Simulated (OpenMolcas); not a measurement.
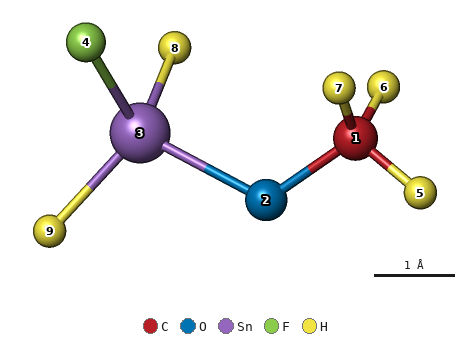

Fig. 1: The structure as given in the input (ball-and-stick view, seen at a tilt; atoms are numbered from 1 in the order of the input). Sticks mark near contacts. Bond lengths as drawn: C–H 1.09 to 1.10 Å, C–O 1.41 Å, F–Sn 1.92 Å, H–Sn 1.69 to 1.70 Å and O–Sn 1.95 Å.

CH₅FOSn: excited-state calculation (part 1 of 3)

- system: CH₅FOSn
- method: CASPT2/ANO-R1, sfX2C (OpenMolcas 26.06)

Some settings of this run were made unusual or wrong on purpose. The geometry comes from this level: PBE0-D4/def2-TZVP.

The program's output:
```
--- Start Module: gateway ---

                                              &GATEWAY

                       available to each process: 1.9 GB of memory, 1 thread

++    Symmetry information:
      ---------------------

                    Character Table for C1

                             E
                    a        1  x, y, xy, Rz, z, xz, Ry, yz, Rx, I
--

++    Basis set information:
      ----------------------

      Basis set label: C.ANO-R...3S2P1D.

      Electronic valence basis set:
      ------------------
      Associated Effective Charge   6.000000 au
      Associated Actual Charge      6.000000 au
      Nuclear Model: Finite nucleus - Gaussian distribution
        Gaussian exponent, Xi/bohr**(-2):  6.80775E+08

      Shell  nPrim  nBasis  Cartesian Spherical Contaminant
         s      12       3        X
         p       7       2        X
         d       3       1                 X

      Basis set label: O.ANO-R...3S2P1D.

      Electronic valence basis set:
      ------------------
      Associated Effective Charge   8.000000 au
      Associated Actual Charge      8.000000 au
      Nuclear Model: Finite nucleus - Gaussian distribution
        Gaussian exponent, Xi/bohr**(-2):  5.86314E+08

      Shell  nPrim  nBasis  Cartesian Spherical Contaminant
         s      13       3        X
         p       8       2        X
         d       4       1                 X

      Basis set label: SN.ANO-R...6S5P3D1F.

      Electronic valence basis set:
      ------------------
      Associated Effective Charge  50.000000 au
      Associated Actual Charge     50.000000 au
      Nuclear Model: Finite nucleus - Gaussian distribution
        Gaussian exponent, Xi/bohr**(-2):  1.90677E+08

      Shell  nPrim  nBasis  Cartesian Spherical Contaminant
         s      23       6        X
         p      18       5        X
         d      12       3                 X
         f       6       1                 X

      Basis set label: F.ANO-R...3S2P1D.

      Electronic valence basis set:
      ------------------
      Associated Effective Charge   9.000000 au
      Associated Actual Charge      9.000000 au
      Nuclear Model: Finite nucleus - Gaussian distribution
        Gaussian exponent, Xi/bohr**(-2):  5.35469E+08

      Shell  nPrim  nBasis  Cartesian Spherical Contaminant
         s      13       3        X
         p       8       2        X
         d       4       1                 X

      Basis set label: H.ANO-R...2S1P.

      Electronic valence basis set:
      ------------------
      Associated Effective Charge   1.000000 au
      Associated Actual Charge      1.000000 au
      Nuclear Model: Finite nucleus - Gaussian distribution
        Gaussian exponent, Xi/bohr**(-2):  2.12482E+09

      Shell  nPrim  nBasis  Cartesian Spherical Contaminant
         s       7       2        X
         p       4       1        X
--

++    Molecular structure info:
      -------------------------

                    ************************************************
                    **** Cartesian Coordinates / bohr, angstrom ****
                    ************************************************

     Center  Label                x              y              z                     x              y              z
        1      C1               0.979823       2.594405       0.132470              0.518500       1.372900       0.070100
        2      O2               1.640282       0.154580      -0.706380              0.868000       0.081800      -0.373800
        3      SN3             -0.754946      -2.623696      -0.460715             -0.399500      -1.388400      -0.243800
        4      F4              -1.317895      -3.079120       3.100096             -0.697400      -1.629400       1.640500
        5      H5               2.481777       3.893781      -0.436716              1.313300       2.060500      -0.231100
        6      H6              -0.794819       3.272439      -0.705624             -0.420600       1.731700      -0.373400
        7      H7               0.797653       2.680010       2.193783              0.422100       1.418200       1.160900
        8      H8              -3.620715      -1.746674      -1.624975             -1.916000      -0.924300      -0.859900
        9      H9               0.755701      -5.232841      -1.523875              0.399900      -2.769100      -0.806400

                    ***************************************
                    *    InterNuclear Distances / bohr    *
                    ***************************************

               1 C1            2 O2            3 SN3           4 F4            5 H5            6 H6
    1 C1       0.000000
    2 O2       2.663198        0.000000
    3 SN3      5.530811        3.676450        0.000000
    4 F4       6.802587        5.804901        3.633689        0.000000
    5 H5       2.065966        3.842194        7.276981        8.692979        0.000000
    6 H6       2.076411        3.956105        5.901353        7.422897        3.345812        0.000000
    7 H7       2.071117        3.936847        6.130760        6.201977        3.350976        3.360580
    8 H8       6.564947        5.668922        3.215168        5.422609        8.394469        5.832871
    9 H9       8.003717        5.520424        3.196874        5.506308        9.351816        8.684090

               7 H7            8 H8            9 H9
    7 H7       0.000000
    8 H8       7.328057        0.000000
    9 H9       8.742765        5.596124        0.000000

                    *******************************************
                    *    InterNuclear Distances / angstrom    *
                    *******************************************

               1 C1            2 O2            3 SN3           4 F4            5 H5            6 H6
    1 C1       0.000000
    2 O2       1.409304        0.000000
    3 SN3      2.926779        1.945493        0.000000
    4 F4       3.599774        3.071821        1.922866        0.000000
    5 H5       1.093262        2.033202        3.850812        4.600126        0.000000
    6 H6       1.098790        2.093480        3.122862        3.928028        1.770528        0.000000
    7 H7       1.095988        2.083290        3.244258        3.281945        1.773260        1.778342
    8 H8       3.474020        2.999864        1.701394        2.869521        4.442162        3.086623
    9 H9       4.235385        2.921282        1.691713        2.913812        4.948768        4.595423

               7 H7            8 H8            9 H9
    7 H7       0.000000
    8 H8       3.877841        0.000000
    9 H9       4.626472        2.961341        0.000000

                    **************************************
                    *    Valence Bond Angles / degree    *
                    **************************************
                          Atom centers                 Phi
                      2 O2       1 C1       5 H5       108.01
                      2 O2       1 C1       6 H6       112.58
                      2 O2       1 C1       7 H7       111.91
                      5 H5       1 C1       6 H6       107.74
                      5 H5       1 C1       7 H7       108.19
                      6 H6       1 C1       7 H7       108.24
--

            Nuclear Potential Energy            408.12036787 au

--- Stop Module: gateway /rc=_RC_ALL_IS_WELL_ ---
--- Module gateway spent 7 seconds ---

--- Start Module: seward ---

                                              &SEWARD

                       available to each process: 1.9 GB of memory, 1 thread

               SEWARD will generate:
                  Multipole Moment integrals up to order  2
                  Kinetic Energy integrals
                  Nuclear Attraction integrals (finite nuclei - Gaussian type)
                  One-Electron Hamiltonian integrals
                  Velocity integrals
                  Relativistic X2C integrals
                  Orbital angular momentum around ( -0.4534  -1.9577  -0.0475 )
                  Velocity quadrupole around ( -0.4534  -1.9577  -0.0475 )
                  Atomic mean-field integrals
                  RI decomposed two-electron repulsion integrals stored Cholesky style
                   - acCD auxiliary basis
                   - CD Threshold:   1.00E-04

                   Integrals are discarded if absolute value <: 1.00E-14
                   Integral cutoff threshold is set to       <: 1.00E-16

            Nuclear Potential Energy            408.12036787 au

      Basis set specifications :
      Symmetry species         a
      Basis functions          110

--- Stop Module: seward /rc=_RC_ALL_IS_WELL_ ---
--- Module seward spent 6 seconds ---

--- Start Module: rasscf ---

                                              &RASSCF

                       available to each process: 1.9 GB of memory, 1 thread

      Header of the ONEINT file:
      --------------------------

      OrdInt status: non-squared

      Cartesian coordinates in angstrom:
      -----------------------------------------------------
      No.  Label        X            Y            Z
      -----------------------------------------------------
       1   C1         0.51850000   1.37290000   0.07010000
       2   O2         0.86800000   0.08180000  -0.37380000
       3   SN3       -0.39950000  -1.38840000  -0.24380000
       4   F4        -0.69740000  -1.62940000   1.64050000
       5   H5         1.31330000   2.06050000  -0.23110000
       6   H6        -0.42060000   1.73170000  -0.37340000
       7   H7         0.42210000   1.41820000   1.16090000
       8   H8        -1.91600000  -0.92430000  -0.85990000
       9   H9         0.39990000  -2.76910000  -0.80640000
      -----------------------------------------------------
      Nuclear repulsion energy =  408.12036787

++    Wave function specifications:
      -----------------------------

      Number of closed shell electrons          68
      Number of electrons in active shells      10
      Max number of holes in RAS1 space          0
      Max nr of electrons in RAS3 space          0
      Number of inactive orbitals               34
      Number of active orbitals                 10
      Number of secondary orbitals              66
      Spin quantum number                      0.0
      State symmetry                             1
--

++    Orbital specifications:
      -----------------------

      Symmetry species                           1
                                                 a
      Frozen orbitals                            0
      Inactive orbitals                         34
      Active orbitals                           10
      RAS1 orbitals                              0
      RAS2 orbitals                             10
      RAS3 orbitals                              0
      Secondary orbitals                        66
      Deleted orbitals                           0
      Number of basis functions                110
--

++    CI expansion specifications:
      ----------------------------

      Number of CSFs                         19404
      Number of spin combinations            31878
      Number of determinants                 63504
      Number of root(s) required                 3
      Root chosen for geometry opt.              3
      CI roots used                              1     2     3
      weights                                0.333 0.333 0.333
      highest root included in the CI            3
      max. size of the explicit Hamiltonian    200
--

++    Optimization specifications:
      ----------------------------

      RASSCF algorithm: LK RI/DF
      Maximum number of macro iterations       200
      Maximum number of SX iterations          100
      Threshold for RASSCF energy            1.000E-08
      Threshold for max MO rotation          1.000E-01
      Threshold for max BLB element          1.000E-04
      Level shift parameter                  5.000E-01
      Make Quasi-Newton update
--

      The MO-coefficients are taken from the file:
      step2.RasOrb
      Title: RASSCF average (pseudo-natural) orbitals

      Total molecular charge    0.00

      ************************************************************************************************************************
      *                                            Wave function control section                                             *
      ************************************************************************************************************************

                                         RASSCF iterations: Energy and convergence statistics
                                         ----------------------------------------------------

          iter iter root      energy       change     param      element    value   shift minimum  type update hh:mm:ss
 Nr of preliminary CI iterations:   5
      Total energies have been shifted. Add                -6000.00 au
        1   1    6    0  -389.05617744    0.00E+00   3.56E-04   42  53 1  1.13E-04*  0.28   0.00    SX    NO    0:00:01
        2   1    6    0  -389.05617780   -3.58E-07*  1.84E-04   42  53 1  5.81E-05   0.28   0.00    SX    NO    0:00:00
        3   2    5    0  -389.05618633   -8.53E-06*  1.06E-04   11  42 1 -3.59E-05   0.28   0.00    SX    NO    0:00:00
        4   6    6    0  -389.05618833   -2.00E-06* -1.87E-04   29  42 1 -3.58E-05   0.28   0.00    SX    NO    0:00:01
        5   3    5    0  -389.05618840   -6.57E-08*  2.38E-04   42  53 1 -2.38E-05   0.28   1.67    QN   YES    0:00:00
        6   4    5    0  -389.05618843   -3.38E-08* -8.54E-05   26  85 1  3.14E-05   0.28   0.98    QN   YES    0:00:01
        7   3    5    0  -389.05618844   -1.01E-08* -1.33E-04   42  51 1  1.23E-05   0.28   2.50    QN   YES    0:00:00
        8   4    5    0  -389.05618845   -8.88E-09  -9.39E-05   26  85 1 -1.18E-05   0.28   1.42    QN   YES    0:00:01
      Convergence after  8 iterations
        9   3    5    0  -389.05618845   -3.56E-09  -9.39E-05   27  90 1 -7.33E-06   0.28   1.42    QN   YES    0:00:01

      ************************************************************************************************************************
                                                      Wave function printout:
                       occupation of active orbitals, and spin coupling of open shells (u,d: Spin up or down)
      ************************************************************************************************************************

      Note: transformation to natural orbitals
      has been made, which may change the order of the CSFs.

      printout of CI-coefficients larger than  0.05 for root  1
      energy=   -6389.247614
      conf/sym  1111111111     Coeff  Weight
             1  2222200000  -0.95868 0.91907
             2  2222ud0000  -0.06332 0.00401
             4  2222u00d00   0.09454 0.00894
             9  222u200d00  -0.05748 0.00330
            11  222u20000d  -0.06935 0.00481
            19  2u22200d00  -0.06144 0.00377
            24  u222200d00  -0.06779 0.00460
            27  2222020000   0.05040 0.00254
           116  2220200002   0.05347 0.00286
           199  u2d220u0d0  -0.06630 0.00440

      printout of CI-coefficients larger than  0.05 for root  2
      energy=   -6388.978128
      conf/sym  1111111111     Coeff  Weight
             4  2222u00d00  -0.73432 0.53923
             9  222u200d00  -0.64070 0.41049

      printout of CI-coefficients larger than  0.05 for root  3
      energy=   -6388.942823
      conf/sym  1111111111     Coeff  Weight
             1  2222200000   0.09891 0.00978
             4  2222u00d00   0.63398 0.40194
             9  222u200d00  -0.73290 0.53714

      Natural orbitals and occupation numbers for root  1
      sym 1:   1.968864   1.992511   1.976357   1.975034   1.978466   0.025261   0.022700   0.007586   0.032103   0.021119

      Natural orbitals and occupation numbers for root  2
      sym 1:   1.972721   1.996775   1.976844   1.981169   0.951676   0.007334   0.024475   1.043301   0.027525   0.018181
```

Timing: the OpenMolcas run behind this (9 atoms in its input) took 78 s on one thread of AMD EPYC 7R43 (Zen 3). Command: `pymolcas step7.input > step7.log`. The host was shared, so the time is rough.
